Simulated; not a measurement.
# BrFGeH4: what the fields show

Input

```
crystal:
  periodic: [false, false, false]
  atoms:
    - {symbol: Ge, position_ang: [-0.542884, 0.055513, -0.482181]}
    - {symbol: Br, position_ang: [0.706026, 1.116490, 1.743441]}
    - {symbol: H, position_ang: [-0.610251, -1.074972, -1.525116]}
    - {symbol: H, position_ang: [-1.770573, -0.011639, 0.419955]}
    - {symbol: H, position_ang: [-0.174831, 1.368857, -1.162425]}
    - {symbol: H, position_ang: [1.292566, -0.404365, 0.894598]}
    - {symbol: F, position_ang: [1.099947, -1.049885, 0.111729]}
basis:
  gaussian: {orbitals: def2-TZVPP}
hamiltonian: {xc: pbe0, dispersion: d4}
output: {orbitals: {seedname: orbitals}}
```

Command:

```sh
dft run in.yaml --threads 4 --pin off --events-out ev --progress --plain --max-ram 9574MiB
```

A transition-state structure; geometry: PBE0-D4/def2-TZVP.

The calculation used an electronic-structure code, RKS PBE0-D4/def2-TZVPP.

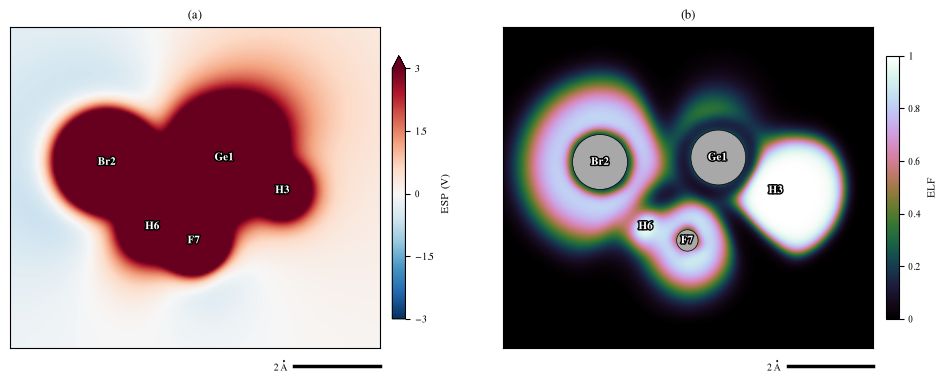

Figure 1. (a) electrostatic potential; (b) ELF on the plane of atoms Ge1, F7 and H6. Grey discs cover the atomic cores in the ELF map.

Question: Read the bonding off the picture.

Answer: Atoms in the plane: Ge, Br, H and F.
Ge–F (2.07 Å): the ELF peaks at about 0.85 in the valence shell of F, 0.5 Å from its nucleus, and is about 0.20 at the midpoint.
Ge–Br (2.76 Å): the ELF peaks at about 0.80 in the valence shell of Br, 1.0 Å from its nucleus, and is about 0.55 at the midpoint.
F–H (1.03 Å): the ELF climbs to about 0.95 towards the hydrogen, as it does in any bond to H.
Ge–H (1.54 Å): the ELF climbs to about 1 towards the hydrogen.
The ELF also peaks beside F7 and Br2, away from the bonds: lone-pair regions.
In this plane, outside the dense part of the molecule, the potential is most negative (−0.6 V) near Br2.

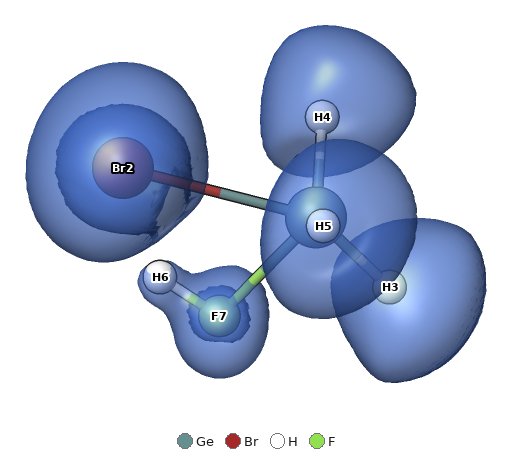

Figure 2. Isosurface of the ELF at 0.75 (blue), seen at a tilt. Only the valence region is drawn (cores and ρ < 0.01 e/Å³ removed).

Question: What do the ELF domains correspond to?

Answer: The surface consists of three regions around hydrogen nuclei, one region wrapped around Br (its valence shell) and one joined region spread over several atoms (F, H), in which their bonds and any lone pairs are merged.

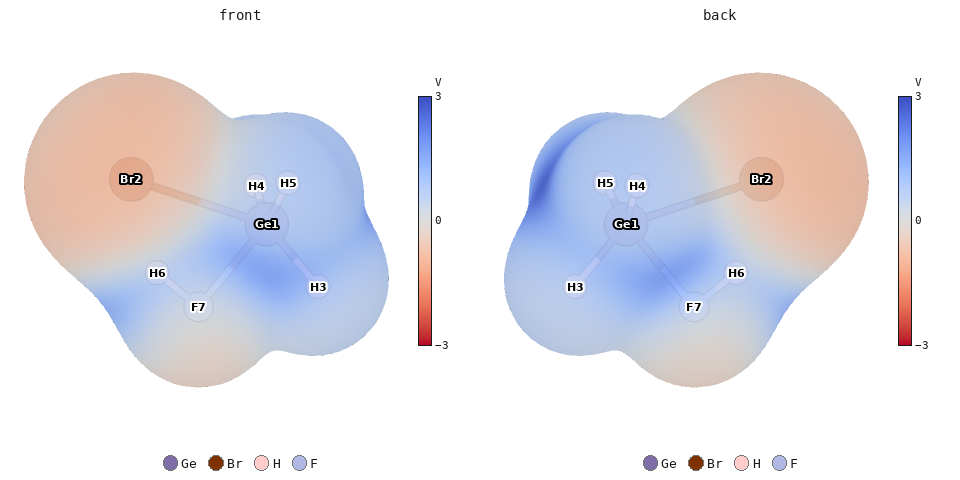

Figure 3. The molecular electrostatic potential painted on the density surface at 0.002 e/bohr³, seen from the front and from behind; red is negative and blue positive.

Question: Where is the surface potential most negative and most positive?

Answer: The most negative region (about −0.9 V, or −21 kcal/mol for a unit charge) lies over Br2, the most positive (about +2.6 V, or +60 kcal/mol for a unit charge) over Ge1.

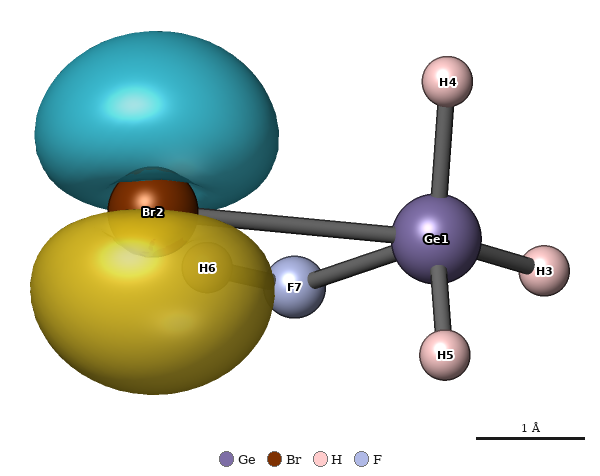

Figure 4. One frontier orbital at ±0.15 Å⁻³ᐟ² (yellow and cyan are the two phases), seen from one side.

Question: Which orbital is it: HOMO or LUMO?

Answer: The HOMO, at −7.85 eV. By Hirshfeld shares it lies mainly on Br2 (about 90 %); largely a lone pair of Br2.

A run of the PBE0-D4/def2-TZVPP calculation behind this (7 atoms in its input) needed 2.1 s on 4 threads of Arm Neoverse V2. The host was shared with other jobs. The program was a development build.
